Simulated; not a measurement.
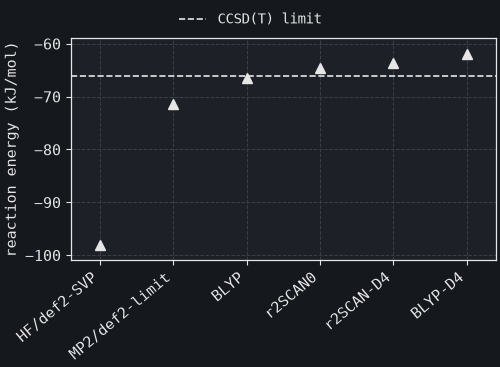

Electronic reaction energy of GaSiH₅S (S[SiH2][GaH2]) + AlH₃O ([OH][AlH2]) → GaAlH₄O ([AlH2][O][GaH2]) + SiH₄S ([SiH3]S) (SMILES in brackets) at several levels (functionals in def2-TZVPP unless a basis is named), isolated molecules at PBE0-D4 triple-zeta geometries, minima by their frequencies, no zero-point or thermal terms. The line is frozen-core CCSD(T) at the basis limit (MP2 extrapolated from triple and quadruple zeta, plus CCSD(T) less MP2 in a smaller set). No dispersion term is added to BLYP and r2SCAN0. The distance of HF/def2-SVP to the limit includes basis error. The limit lies 6.2 kJ/mol from CCSD(T)/def2-TZVPP, so the line itself is uncertain by a part of that.

What do zero-point energy and temperature add?

Answer. Zero-point change −4.6 kJ/mol; at 298.15 K and 1 bar the CCSD(T) limit plus thermal terms gives an enthalpy of reaction of −71.0 and a free energy of −69.6 kJ/mol (harmonic PBE0-D4 modes, ideal gas).

Which level comes closest to the line (CCSD(T) limit), and which misses most?

Answer. Closest BLYP (−66.4 kJ/mol), against −66.1 kJ/mol; farthest HF/def2-SVP (−98.1 kJ/mol).

Caveats: no scalar relativity up to krypton; outer-core shells are correlated without core-valence functions, which makes the correlated values less sure.
